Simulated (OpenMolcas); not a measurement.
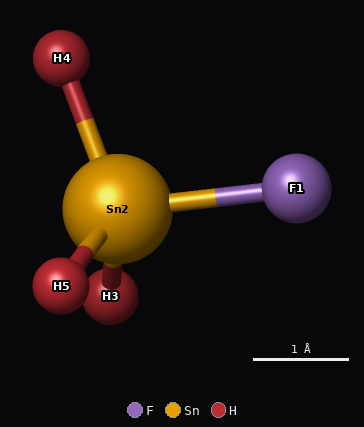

Figure 1. The input geometry (ball-and-stick view, seen at a tilt; atoms are numbered from 1 in the order of the input). Sticks mark near contacts. Bond lengths as drawn: F–Sn 1.93 Å and H–Sn 1.70 Å.

Geometry relaxation of SnH3F (part 1 of 3)

- system: SnH3F
- method: HF/ANO-RCC-VDZ, RHF, DKH2 (OpenMolcas 26.06)

The geometry comes from this level: PBE0-D4/def2-TZVP.

**Input file**
```
* FH3Sn Hartree-Fock
>>> EXPORT MOLCAS_PRINT=2

&gateway
  coord
  geom.xyz
  basis
  ANO-RCC-VDZ
  group
  NoSym
  ricd
  cdthreshold
  0.01
>>> EXPORT MOLCAS_MAXITER=50
>>> Do While

&seward

&scf
  nofermi
  prorbitals
  0

&slapaf
  maxstep
  1
>>> EndDo
```

**File geom.xyz**
```
5

F     -1.285000     0.718300     1.005000
Sn     0.100400    -0.065900    -0.079000
H     -0.528400    -0.054800    -1.659100
H      0.318900    -1.626500     0.560600
H      1.444100     0.955200     0.131000
```

Run on 1 thread of Arm Neoverse V2, 24 GiB of memory available, shared host.

Command:
```bash
export MOLCAS_MEM=1860
pymolcas test.inp > test.log
```

**Log**
```
--- Start Module: gateway ---

                                              &GATEWAY

                       available to each process: 1.9 GB of memory, 1 thread

++    Symmetry information:
      ---------------------

                    Character Table for C1

                             E
                    a        1  x, y, xy, Rz, z, xz, Ry, yz, Rx, I
--

++    Basis set information:
      ----------------------

      Basis set label: F.ANO-RCC...3S2P.

      Electronic valence basis set:
      ------------------
      Associated Effective Charge   9.000000 au
      Associated Actual Charge      9.000000 au
      Nuclear Model: Point charge

      Shell  nPrim  nBasis  Cartesian Spherical Contaminant
         s      14       3        X
         p       9       2        X

      Basis set label: SN.ANO-RCC...6S5P2D.

      Electronic valence basis set:
      ------------------
      Associated Effective Charge  50.000000 au
      Associated Actual Charge     50.000000 au
      Nuclear Model: Point charge

      Shell  nPrim  nBasis  Cartesian Spherical Contaminant
         s      22       6        X
         p      19       5        X
         d      13       2                 X

      Basis set label: H.ANO-RCC...2S.

      Electronic valence basis set:
      ------------------
      Associated Effective Charge   1.000000 au
      Associated Actual Charge      1.000000 au
      Nuclear Model: Point charge

      Shell  nPrim  nBasis  Cartesian Spherical Contaminant
         s       8       2        X
--

++    Molecular structure info:
      -------------------------

                    ************************************************
                    **** Cartesian Coordinates / bohr, angstrom ****
                    ************************************************

     Center  Label                x              y              z                     x              y              z
        1      F1              -2.428298       1.357390       1.899175             -1.285000       0.718300       1.005000
        2      SN2              0.189729      -0.124533      -0.149288              0.100400      -0.065900      -0.079000
        3      H3              -0.998531      -0.103557      -3.135245             -0.528400      -0.054800      -1.659100
        4      H4               0.602634      -3.073640       1.059380              0.318900      -1.626500       0.560600
        5      H5               2.728953       1.805066       0.247554              1.444100       0.955200       0.131000

                    ***************************************
                    *    InterNuclear Distances / bohr    *
                    ***************************************

               1 F1            2 SN2           3 H3            4 H4            5 H5
    1 F1       0.000000
    2 SN2      3.639555        0.000000
    3 H3       5.433597        3.213773        0.000000
    4 H4       5.433767        3.213814        5.383307        0.000000
    5 H5       5.433738        3.213799        5.383337        5.383500        0.000000

                    *******************************************
                    *    InterNuclear Distances / angstrom    *
                    *******************************************

               1 F1            2 SN2           3 H3            4 H4            5 H5
    1 F1       0.000000
    2 SN2      1.925970        0.000000
    3 H3       2.875336        1.700655        0.000000
    4 H4       2.875426        1.700677        2.848724        0.000000
    5 H5       2.875410        1.700669        2.848739        2.848825        0.000000
--

            Nuclear Potential Energy            175.84153798 au

--- Stop Module: gateway /rc=_RC_ALL_IS_WELL_ ---
--- Module gateway spent 3 seconds ---

>>> EXPORT MOLCAS_MAXITER = 50

--- Start Module: seward ---

                                              &SEWARD

                       available to each process: 1.9 GB of memory, 1 thread

               SEWARD will generate:
                  Multipole Moment integrals up to order  2
                  Kinetic Energy integrals
                  Nuclear Attraction integrals (point charge)
                  One-Electron Hamiltonian integrals
                  Velocity integrals
                  Relativistic Douglas-Kroll-Hess integrals:
                    - Parametrization         : EXP
                    - DKH order of Hamiltonian: 2
                    - DKH order of Properties : 0
                         - multipole moment operators
                         - electric potential operators
                         - contact operators
                  Orbital angular momentum around ( -0.1482   0.0668   0.1151 )
                  Velocity quadrupole around ( -0.1482   0.0668   0.1151 )
                  Atomic mean-field integrals
                  RI decomposed two-electron repulsion integrals stored Cholesky style
                   - acCD auxiliary basis
                   - CD Threshold:   1.00E-02

                   Integrals are discarded if absolute value <: 1.00E-14
                   Integral cutoff threshold is set to       <: 1.00E-16

            Nuclear Potential Energy            175.84153798 au

      Basis set specifications :
      Symmetry species         a
      Basis functions           46

--- Stop Module: seward /rc=_RC_ALL_IS_WELL_ ---
--- Module seward spent 1 second ---

--- Start Module: scf ---

                                                &SCF

                       available to each process: 1.9 GB of memory, 1 thread

++    Input section:
      --------------

      Header of the integral files:

      Cartesian coordinates in angstrom:
      -----------------------------------------------------
      No.  Label        X            Y            Z
      -----------------------------------------------------
       1   F1        -1.28500000   0.71830000   1.00500000
       2   SN2        0.10040000  -0.06590000  -0.07900000
       3   H3        -0.52840000  -0.05480000  -1.65910000
       4   H4         0.31890000  -1.62650000   0.56060000
       5   H5         1.44410000   0.95520000   0.13100000
      -----------------------------------------------------
      Nuclear repulsion energy =  175.84153798
--

++    Orbital specifications:
      -----------------------

      Symmetry species               1
                                     a
      Frozen orbitals                0
      Occupied orbitals             31
      Secondary orbitals            15
      Deleted orbitals               0
      Total number of orbitals      46
      Number of basis functions     46
--

      Molecular charge                           0.000

++    Optimization specifications:
      ----------------------------

      SCF Algorithm: LK-RI/DF
      LK screening threshold:                     4.50E-02
      Local-Exchange (LK) algorithm.
       - the density matrix is decomposed
      The actual AO density is used
      Number of density matrices in core                 5
      Maximum number of NDDO SCF iterations            400
      Maximum number of HF SCF iterations              400
      Threshold for SCF energy change             1.00E-09
      Threshold for density matrix                1.00E-04
      Threshold for Fock matrix                   1.50E-04
      Threshold for linear dependence             1.00E-09
      Threshold at which DIIS is turned on        1.50E-01
      Maximum depth in the DIIS procedure                5
      Maximum depth in the BFGS Hessian update          30
      Threshold at which QNR/C2DIIS is turned on  7.50E-02
      Threshold for Norm(delta) (QNR/C2DIIS)      1.00E-03
      All orbitals punched on: SCFORB
--

      Input vectors read from INPORB
      Orbital file label: *Guess orbitals

++ Convergence information
                                   SCF        iterations: Energy and convergence statistics

Iter     Tot. SCF        One-elec.       Two-elec.     Energy      Max Dij or  Max Fij      DNorm      TNorm      AccCon     Time
         Energy          Energy          Energy        Change      Delta Norm                                                in Sec.

 The total and one-electron energies are shifted by a value of      6000. a.u.

   1  -273.162168480 -2971.227423357  2522.223716897   0.00E+00    2.54E-01*   1.34E-01*    1.10E+01   5.54E+02   None         0.
   2  -273.286540042 -2977.313915645  2528.185837622  -1.24E-01*   1.12E-01*   1.05E-01*    1.11E+01   5.55E+02   EDIIS        0.
   3  -273.304861983 -2979.410283733  2530.263883770  -1.83E-02*   9.86E-03*   4.18E-02*    1.11E+01   5.55E+02   c2DIIS       0.
   4  -273.326020458 -2978.373453898  2529.205895460  -2.12E-02*   3.84E-03*   1.70E-03*    1.11E+01   5.55E+02   QNRc2DIIS    0.
   5  -273.326059201 -2978.433257844  2529.265660662  -3.87E-05*   2.33E-03*   1.07E-03*    1.11E+01   5.55E+02   QNRc2DIIS    0.
   6  -273.326064751 -2978.431367421  2529.263764689  -5.55E-06*   5.36E-04    4.22E-04*    1.11E+01   5.55E+02   QNRc2DIIS    0.
   7  -273.326065846 -2978.431262453  2529.263658627  -1.09E-06*   2.41E-04    5.92E-05     1.11E+01   5.55E+02   QNRc2DIIS    0.
   8  -273.326065919 -2978.431503709  2529.263899809  -7.35E-08*   2.76E-05    8.21E-06     1.11E+01   5.55E+02   QNRc2DIIS    0.
   9  -273.326065920 -2978.431250429  2529.263646528  -9.21E-10    4.36E-06    1.54E-06     1.11E+01   5.55E+02   QNRc2DIIS    0.

       Convergence after   9 Iterations
--

 *****************************************************************************************************************************
 *                                             SCF/KS-DFT Program, Final results                                             *
 *                                                       Final Results                                                       *
 *****************************************************************************************************************************

::    Total SCF energy                              -6273.3260659201
      One-electron energy                           -8978.4312504289
      Two-electron energy                            2529.2636465283
      Nuclear repulsion energy                        175.8415379804
      Kinetic energy (interpolated)                  7224.7095409254
      Virial theorem                                    0.8683153323
      Total spin, S(S+1)                                0.0000000000
      Total spin, S                                     0.0000000000
      Max non-diagonal density matrix element           0.0000054313
      Max non-diagonal Fock matrix element              0.0000005662

      No orbitals printed

++    Molecular charges:
      ------------------

      Mulliken charges per centre
      ---------------------------

                F1      SN2     H3      H4      H5
      Total    9.7276 48.7814  1.1637  1.1637  1.1637

      N-E     -0.7276  1.2186 -0.1637 -0.1637 -0.1637

      Total electronic charge=   62.000000

      Total            charge=   -0.000000
--

++    Static properties:
      ------------------

      LoProp Charges per center

                   F1       SN2      H3       H4       H5
      Nuclear      9.0000  50.0000   1.0000   1.0000   1.0000
      Electronic  -9.6613 -49.0149  -1.1079  -1.1079  -1.1079

      Total       -0.6613   0.9851  -0.1079  -0.1079  -0.1079
--

++    Natural Bond Order analysis
      ---------------------------
      Based on LoProp computed density
      -------------------------------------------------------------------------------------
      Atom A       Atom B       Bond Order
      -------------------------------------------------------------------------------------
      NBO located      1.000 non-bonded electrons on atom F1
      NBO located      0.997 non-bonded electrons on atom F1
      NBO located      1.006 non-bonded electrons on atom SN2
      NBO located      0.995 non-bonded electrons on atom SN2
      NBO located      0.996 non-bonded electrons on atom SN2
      NBO located      0.996 non-bonded electrons on atom SN2
      NBO located      0.996 non-bonded electrons on atom SN2
      NBO located      0.997 non-bonded electrons on atom SN2
      NBO located      0.998 non-bonded electrons on atom SN2
      NBO located      0.999 non-bonded electrons on atom SN2
      NBO located      0.999 non-bonded electrons on atom SN2
      NBO located      1.000 non-bonded electrons on atom SN2
      NBO located      1.000 non-bonded electrons on atom SN2
      NBO located      1.000 non-bonded electrons on atom SN2
      NBO located      1.000 non-bonded electrons on atom SN2
      NBO located      1.000 non-bonded electrons on atom SN2
      NBO located      1.000 non-bonded electrons on atom SN2
      NBO located      1.000 non-bonded electrons on atom SN2
      NBO located      1.000 non-bonded electrons on atom SN2
      NBO located      1.000 non-bonded electrons on atom SN2
      NBO located      1.000 non-bonded electrons on atom SN2
      NBO located      1.000 non-bonded electrons on atom SN2
      NBO located      1.000 non-bonded electrons on atom SN2
      NBO located      1.000 non-bonded electrons on atom SN2
      NBO located      1.000 non-bonded electrons on atom SN2
      The remaining    6.877 electrons are to be considered as diffuse
--

++    Molecular properties:
      ---------------------

      Charge (e):
                      =   -0.0000
      Dipole Moment (debye):
      Origin of the operator (angstrom)=   -0.0784    0.0353    0.0609
                   X=  2.8624E+00               Y= -1.6202E+00               Z= -2.2394E+00           Total=  3.9791E+00
      Quadrupole Moment (debye*angstrom):
      Origin of the operator (angstrom)=   -0.0784    0.0353    0.0609
                  XX= -3.7969E+01              XY=  1.8556E+00              XZ=  2.5650E+00              YY= -3.5741E+01
                  YZ= -1.4519E+00              ZZ= -3.6697E+01
      In traceless form (debye*angstrom)
                  XX= -1.7495E+00              XY=  2.7834E+00              XZ=  3.8475E+00              YY=  1.5921E+00
                  YZ= -2.1779E+00              ZZ=  1.5741E-01
--

--- Stop Module: scf /rc=_RC_ALL_IS_WELL_ ---

--- Start Module: slapaf ---

                                              &SLAPAF

                       available to each process: 1.9 GB of memory, 1 thread

--- Stop Module: slapaf /rc=_RC_INVOKED_OTHER_MODULE_ ---

--- Start Module: alaska ---

                                              &ALASKA

                       available to each process: 1.9 GB of memory, 1 thread

                     Threshold for contributions to the gradient: 1.000E-07

                    ********************************************
                    * Symmetry Adapted Cartesian Displacements *
                    ********************************************
```

The OpenMolcas run behind this (5 atoms in its input) took 17 s of wall time on one thread of Arm Neoverse V2. The machine was shared, so the time is rough.
